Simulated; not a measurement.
Geometry relaxation of O (part 1 of 2)

The run: geometry relaxation of O (2 atoms in the cell). Method and program: DFT, PBE, PAW with the program's default frozen-core files, scalar-relativistic, no spin polarisation.

Its volume is 0.55 times that of the source entry. It belongs to a series of runs on one base structure; here: shape and atoms relaxed at 0.55 of the volume.

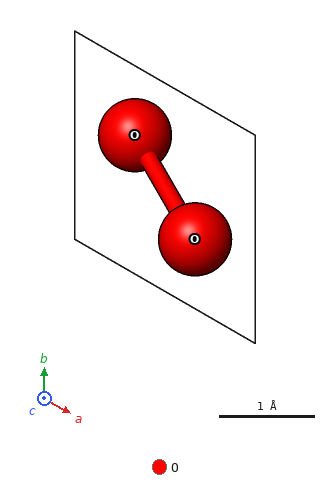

Fig. 1: The input geometry (ball-and-stick view of the cell of the calculation, along the c axis). Near neighbours in the crystal (not all of them lie inside the picture): O has 6 O at 1.66 Å.

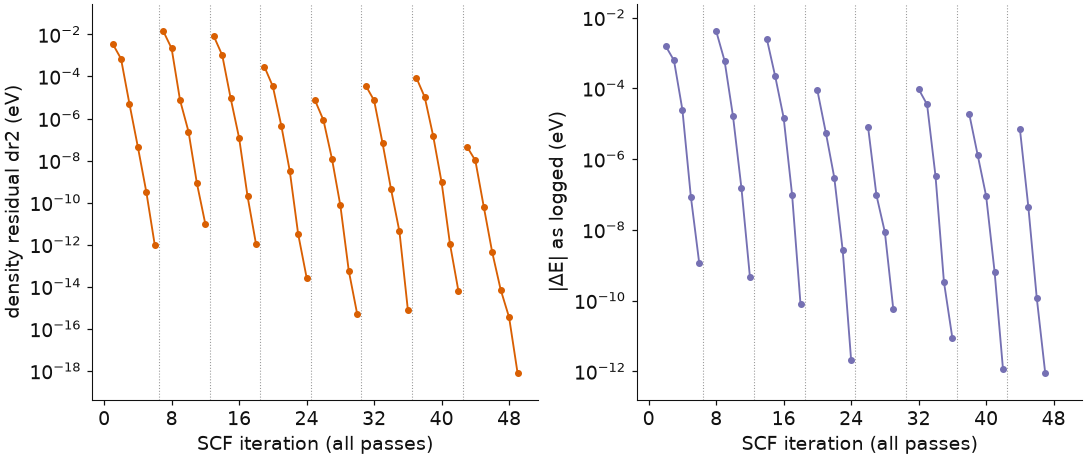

Fig. 2: Convergence of the self-consistent field: density residual dr2 and size of the energy change against the SCF iteration. The dotted lines part the SCF passes of the relaxation: geometry steps, rejected trials and re-solves on a re-selected basis. The 8 passes take 6 to 7 iterations each, 49 in all.

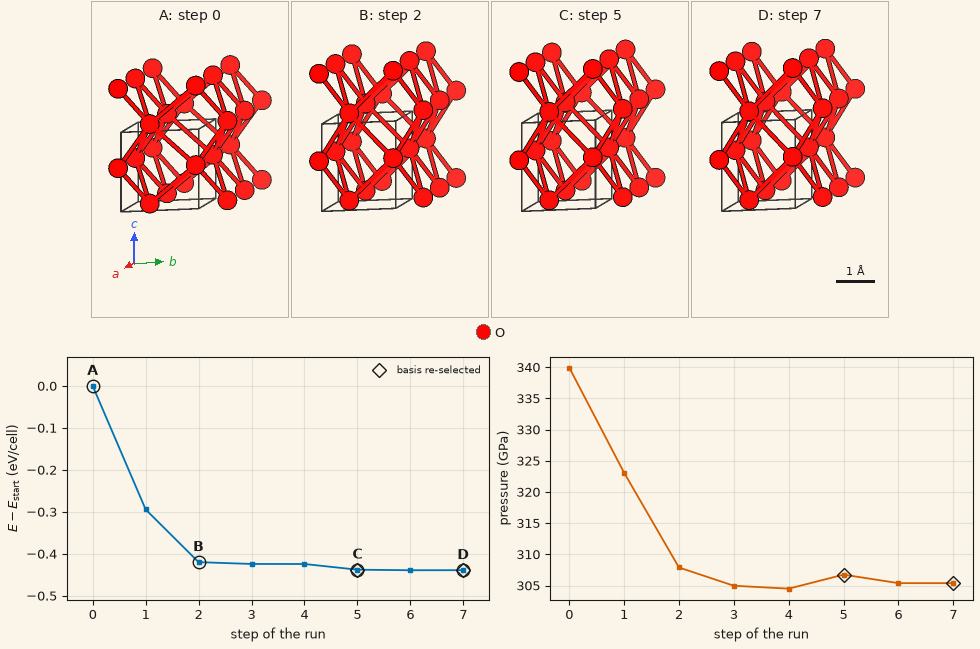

Fig. 3: Frames of the relaxation (ball-and-stick view of the cell of the calculation, repeated 3 × 2 × 2, seen slightly off an axis) above the curves, on which the letters mark them (the first geometry is step 0 here and step 1 in the log).

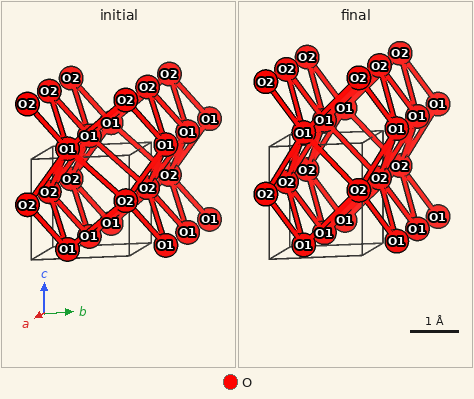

Fig. 4: Before (left) and after (right) the relaxation, at one scale (ball-and-stick view of the cell of the calculation, repeated 3 × 2 × 2, seen slightly off an axis). After 5 geometry steps the energy has fallen by 0.439 eV per cell of the calculation. All forces vanish by symmetry, so only the cell relaxes. The pressure goes from 339.95 to 305.38 GPa. 1 further SCF at an unchanged geometry re-selected the plane-wave basis for the new cell. No atom moves by more than 0.005 Å relative to the cell. The drawn cell changes at constant volume: a = b 2.192 → 2.074 Å (−5.4 %), c 2.155 → 2.407 Å (+11.7 %). Distances before and after: O1–O2 1.662 → 1.698 Å. Among the angles that change: O2–O1–O2 80.8° → 90.3°, O2–O1–O2 82.5° → 75.3°, O2–O1–O2 135.2° → 138.7°. The space group stays P6_3/mmc (No. 194). The energy change given includes the shifts at the re-selections in mid-walk, which come without any move. A last SCF at the same geometry on a re-selected plane-wave basis shifts the energy by +0.1 meV per cell of the calculation. (Atoms are counted from 1 in the order of the input.)

The input that produced these results follows, with the program's output.

Input file:
```yaml
crystal:
  lattice:
    - [2.1918611336, 0.0, 0.0]
    - [-1.0959305668, 1.8982074232, 0.0]
    - [0.0, 0.0, 2.1548522719]
  atoms:
    - { symbol: O, position: [0.3333333333, 0.6666666667, 0.25] }
    - { symbol: O, position: [0.6666666667, 0.3333333333, 0.75] }
kpoints:
  mp_grid: { grid: [17, 17, 9] }
scf:
  occupations: { method: fermi_dirac, width: 0.08 }
hamiltonian:
  xc: pbe
  pseudopotentials: { kind: paw }
output:
  forces: true
  stress: true
relax:
  f_tol: 0.005
  max_steps: 30
  cell: { stress_tol: 0.43, fix: [volume] }
```

Command:
```bash
dft run input.yaml --threads 1 --pin off --max-ram 2048MiB --backend cpu --events-out ev --progress --plain --runs-dir out
```

Log:
```
Engine: dft, x86_64-unknown-linux-gnu
Pseudopotentials: kind: paw
Pseudopotential: O, paw, valence charge 6, recommended cutoff 420 eV (normal), O.paw
Functional definition: PBE
  parameter kappa = 0.804
  parameter beta = 0.06672455060314922
  exchange = pbe_x(kappa = kappa, mu = beta*pi^2/3)
  correlation = pbe_c(beta = beta)
Crystal: 2 atoms, lattice volume = 8.965 Å³
Basis set: ecut = 420 eV, 175 PW (Γ), exchange–correlation on 30×30×30 points (8 copies of the dense FFT grid, shifted against one another)
Bands: 10, of which v1, the nominal top of the filled ones, is band 6 counted from 1 (5 counted from 0)
Symmetry: 24 space group operations
Space group: P63/mmc (ITA 194), of the structure as read, at distance tolerance 2.1e-5 Å
k-points: 165 of 2601
Non-local potential: O, projectors of the file, l = 0: 2, l = 1: 2, l = 2: 1
PAW form: soft (Blöchl's): semilocal exchange-correlation on the pseudo side does not see the compensation charge
PAW one-centre angular grid: O, 110 points (default); XC on 64 Gauss nodes
Initial density: superposition of atomic densities (neutral atoms: chi_scale 0, normalization atom), corrected by the library's trained network
Initial wavefunctions: pseudopotential atomic-orbital guess
Functional: x = pbe(κ = 0.804, μ = 0.2195149727645171), c = pbe(β = 0.06672455060314922)
SCF iter   1: F=—  HF=-1121.055011 eV  |F-HF|=—  |Δ(HF+E_count)|=         —  Δρ=1.11e-2  dr2=3.63e-3  ethr=1.77e-3  ⟨swp⟩=4.9  Hψ=9356  notcnv=0
preconditioner: auto → none  [metal: Δε(μ)=0.025 eV  Ē_g=24.018 eV  σ=0.080 eV  W_gap=0.08  n_scr=0 (ndim 8)  ℏωp=43.0 eV  f_vac=0.000  D(μ)=1.04/eV (n_scr^D=20)]
SCF iter   2: F=—  HF=-1121.056614 eV  |F-HF|=—  |Δ(HF+E_count)|=   1.60e-3  Δρ=5.14e-3  dr2=7.00e-4  ethr=3.03e-5  ⟨swp⟩=1.0  Hψ=2970  notcnv=0
SCF iter   3: F=—  HF=-1121.057232 eV  |F-HF|=—  |Δ(HF+E_count)|=   6.18e-4  Δρ=5.31e-4  dr2=5.00e-6  ethr=5.83e-6  ⟨swp⟩=2.0  Hψ=2645  notcnv=0
SCF iter   4: F=—  HF=-1121.057257 eV  |F-HF|=—  |Δ(HF+E_count)|=   2.47e-5  Δρ=5.19e-5  dr2=4.44e-8  ethr=4.16e-8  ⟨swp⟩=2.3  Hψ=2628  notcnv=0
iter 5 did not close the SCF: its close was put off for the readings that it lacked (scf_convergence_deferred on its scf_iter line)
SCF iter   5: F=-1121.057257 eV  HF=-1121.057257 eV  |F-HF|=1.04e-9  |Δ(HF+E_count)|=   8.71e-8  Δρ=4.49e-6  dr2=3.23e-10  ethr=3.70e-10  ⟨swp⟩=2.3  Hψ=2595  notcnv=0
SCF iter   6: F=-1121.057257 eV  HF=-1121.057257 eV  |F-HF|=9.09e-13  |Δ(HF+E_count)|=   1.12e-9  Δρ=2.10e-7  dr2=9.84e-13  ethr=2.69e-12  ⟨swp⟩=1.0  Hψ=4956  notcnv=0
SCF 1 converged in 6 iterations: F = -1121.057257 eV  dr2 = 9.84e-13
  greatest PAW one-centre occupation: 0.924 electrons in one spin orbital (limit 2), on the O atom at site 1 (counted from 0), in its partial waves of l = 0
relax step   1: F+E_penalty+E_count = -1121.05725697 eV  Δ(F+E_penalty+E_count) = +0.000e0 eV  max|allowed force component| = 8.840e-17 eV/Å  Δτ_max = 0.0000 Å  P = +339.951 GPa  Ω = 8.965 Å³  fix = [volume]  reactions: volume +339.951 GPa  (6 SCF iters, dr2 threshold 1.00e-7 eV, accepted)
Basis set: ecut = 420 eV, 163 PW (Γ), exchange–correlation on 30×30×30 points (8 copies of the dense FFT grid, shifted against one another)
Initial density: handed on by an earlier stage of this run
Initial wavefunctions: those handed on with the density
iter 1 solved again at ethr=1.21e-4 eV; its pass at ethr=3.10e-3 eV (dr2=1.45e-2 eV) is discarded
SCF iter   1: F=—  HF=-1121.356314 eV  |F-HF|=—  |Δ(HF+E_count)|=         —  Δρ=2.68e-2  dr2=1.45e-2  ethr=1.21e-4  ⟨swp⟩=1.0  Hψ=13032  notcnv=0
preconditioner: auto → none  [metal: Δε(μ)=0.037 eV  Ē_g=24.117 eV  σ=0.080 eV  W_gap=0.12  n_scr=2 (ndim 8)  ℏωp=43.0 eV  f_vac=0.000  D(μ)=0.58/eV (n_scr^D=8)]
SCF iter   2: F=—  HF=-1121.352126 eV  |F-HF|=—  |Δ(HF+E_count)|=   4.19e-3  Δρ=1.08e-2  dr2=2.15e-3  ethr=1.21e-4  ⟨swp⟩=1.0  Hψ=1650  notcnv=0
SCF iter   3: F=—  HF=-1121.351526 eV  |F-HF|=—  |Δ(HF+E_count)|=   6.00e-4  Δρ=5.69e-4  dr2=7.36e-6  ethr=1.79e-5  ⟨swp⟩=1.0  Hψ=1650  notcnv=0
SCF iter   4: F=—  HF=-1121.351543 eV  |F-HF|=—  |Δ(HF+E_count)|=   1.61e-5  Δρ=8.71e-5  dr2=2.41e-7  ethr=6.13e-8  ⟨swp⟩=2.6  Hψ=2674  notcnv=0
iter 5 did not close the SCF: its close was put off for the readings that it lacked (scf_convergence_deferred on its scf_iter line)
SCF iter   5: F=-1121.351543 eV  HF=-1121.351543 eV  |F-HF|=4.11e-10  |Δ(HF+E_count)|=   1.50e-7  Δρ=6.13e-6  dr2=8.18e-10  ethr=2.01e-9  ⟨swp⟩=2.0  Hψ=2575  notcnv=0
SCF iter   6: F=-1121.351543 eV  HF=-1121.351543 eV  |F-HF|=1.14e-12  |Δ(HF+E_count)|=  4.74e-10  Δρ=7.88e-7  dr2=9.54e-12  ethr=6.82e-12  ⟨swp⟩=1.1  Hψ=4962  notcnv=0
SCF 2 converged in 6 iterations: F = -1121.351543 eV  dr2 = 9.54e-12
  greatest PAW one-centre occupation: 0.923 electrons in one spin orbital (limit 2), on the O atom at site 1 (counted from 0), in its partial waves of l = 0
relax step   2: F+E_penalty+E_count = -1121.35154274 eV  Δ(F+E_penalty+E_count) = -2.943e-1 eV  max|allowed force component| = 6.476e-17 eV/Å  Δτ_max = 0.0000 Å  P = +323.090 GPa  Ω = 8.965 Å³  energy of the carried Pulay correction = +7.654e-4 eV  fix = [volume]  reactions: volume +323.090 GPa  (6 SCF iters, dr2 threshold 2.00e-7 eV, accepted)
iter 1 solved again at ethr=6.96e-5 eV; its pass at ethr=3.10e-3 eV (dr2=8.35e-3 eV) is discarded
SCF iter   1: F=—  HF=-1121.479741 eV  |F-HF|=—  |Δ(HF+E_count)|=         —  Δρ=1.78e-2  dr2=8.20e-3  ethr=6.96e-5  ⟨swp⟩=1.0  Hψ=12938  notcnv=0
preconditioner: auto → none  [metal: Δε(μ)=0.035 eV  Ē_g=24.107 eV  σ=0.080 eV  W_gap=0.11  n_scr=2 (ndim 8)  ℏωp=43.0 eV  f_vac=0.000  D(μ)=0.78/eV (n_scr^D=8)]
SCF iter   2: F=—  HF=-1121.477204 eV  |F-HF|=—  |Δ(HF+E_count)|=   2.54e-3  Δρ=6.78e-3  dr2=1.02e-3  ethr=6.83e-5  ⟨swp⟩=2.4  Hψ=2486  notcnv=0
SCF iter   3: F=—  HF=-1121.476985 eV  |F-HF|=—  |Δ(HF+E_count)|=   2.19e-4  Δρ=6.77e-4  dr2=9.08e-6  ethr=8.53e-6  ⟨swp⟩=2.1  Hψ=2611  notcnv=0
SCF iter   4: F=—  HF=-1121.477000 eV  |F-HF|=—  |Δ(HF+E_count)|=   1.48e-5  Δρ=7.16e-5  dr2=1.19e-7  ethr=7.56e-8  ⟨swp⟩=1.8  Hψ=2325  notcnv=0
iter 5 did not close the SCF: its close was put off for the readings that it lacked (scf_convergence_deferred on its scf_iter line)
SCF iter   5: F=-1121.477000 eV  HF=-1121.477000 eV  |F-HF|=6.82e-11  |Δ(HF+E_count)|=   9.86e-8  Δρ=3.43e-6  dr2=2.00e-10  ethr=9.88e-10  ⟨swp⟩=2.1  Hψ=2636  notcnv=0
SCF iter   6: F=-1121.477000 eV  HF=-1121.477000 eV  |F-HF|=9.09e-13  |Δ(HF+E_count)|=  7.96e-11  Δρ=2.27e-7  dr2=1.09e-12  ethr=1.66e-12  ⟨swp⟩=1.0  Hψ=4956  notcnv=0
SCF 3 converged in 6 iterations: F = -1121.477000 eV  dr2 = 1.09e-12
relax step   3: F+E_penalty+E_count = -1121.47700021 eV  Δ(F+E_penalty+E_count) = -1.255e-1 eV  max|allowed force component| = 7.401e-17 eV/Å  Δτ_max = 0.0000 Å  P = +307.898 GPa  Ω = 8.965 Å³  energy of the carried Pulay correction = +1.564e-3 eV  fix = [volume]  reactions: volume +307.898 GPa  (6 SCF iters, dr2 threshold 2.00e-7 eV, accepted)
iter 1 solved again at ethr=2.60e-6 eV; its pass at ethr=3.10e-3 eV (dr2=3.12e-4 eV) is discarded
SCF iter   1: F=—  HF=-1121.481389 eV  |F-HF|=—  |Δ(HF+E_count)|=         —  Δρ=3.16e-3  dr2=2.89e-4  ethr=2.60e-6  ⟨swp⟩=1.8  Hψ=12220  notcnv=0
preconditioner: auto → none  [metal: Δε(μ)=0.009 eV  Ē_g=24.131 eV  σ=0.080 eV  W_gap=0.03  n_scr=2 (ndim 8)  ℏωp=43.0 eV  f_vac=0.000  D(μ)=0.80/eV (n_scr^D=8)]
SCF iter   2: F=—  HF=-1121.481302 eV  |F-HF|=—  |Δ(HF+E_count)|=   8.71e-5  Δρ=1.17e-3  dr2=3.34e-5  ethr=2.41e-6  ⟨swp⟩=2.0  Hψ=2592  notcnv=0
SCF iter   3: F=—  HF=-1121.481307 eV  |F-HF|=—  |Δ(HF+E_count)|=   5.60e-6  Δρ=1.56e-4  dr2=4.56e-7  ethr=2.78e-7  ⟨swp⟩=2.1  Hψ=2655  notcnv=0
iter 4 did not close the SCF: its close was put off for the readings that it lacked (scf_convergence_deferred on its scf_iter line)
SCF iter   4: F=-1121.481307 eV  HF=-1121.481307 eV  |F-HF|=2.48e-9  |Δ(HF+E_count)|=   3.01e-7  Δρ=1.27e-5  dr2=3.28e-9  ethr=3.80e-9  ⟨swp⟩=1.8  Hψ=2365  notcnv=0
iter 5 did not close the SCF: its close was put off for the readings that it lacked (scf_convergence_deferred on its scf_iter line)
SCF iter   5: F=-1121.481307 eV  HF=-1121.481307 eV  |F-HF|=2.27e-12  |Δ(HF+E_count)|=   2.63e-9  Δρ=4.69e-7  dr2=3.19e-12  ethr=2.73e-11  ⟨swp⟩=2.1  Hψ=2625  notcnv=0
SCF iter   6: F=-1121.481307 eV  HF=-1121.481307 eV  |F-HF|=0.00e0  |Δ(HF+E_count)|=  2.05e-12  Δρ=4.22e-8  dr2=2.74e-14  ethr=1.00e-12  ⟨swp⟩=1.0  Hψ=3965  notcnv=0
SCF 4 converged in 6 iterations: F = -1121.481307 eV  dr2 = 2.74e-14
relax step   4: F+E_penalty+E_count = -1121.48130743 eV  Δ(F+E_penalty+E_count) = -4.307e-3 eV  max|allowed force component| = 9.252e-17 eV/Å  Δτ_max = 0.0000 Å  P = +304.969 GPa  Ω = 8.965 Å³  energy of the carried Pulay correction = +1.727e-3 eV  fix = [volume]  reactions: volume +304.969 GPa  (6 SCF iters, dr2 threshold 2.00e-7 eV, accepted)
Basis set: ecut = 420 eV, 165 PW (Γ), exchange–correlation on 30×30×30 points (8 copies of the dense FFT grid, shifted against one another)
iter 1 solved again at ethr=5.31e-8 eV; its pass at ethr=3.10e-3 eV (dr2=6.37e-6 eV) is discarded
```

Time and hardware: the run behind this (2 atoms in its input) took 4.1 s of wall time on one thread of Intel Xeon 6975P-C (Granite Rapids), with a peak memory of 0.32 GiB. The host was shared, and the program was a development build.
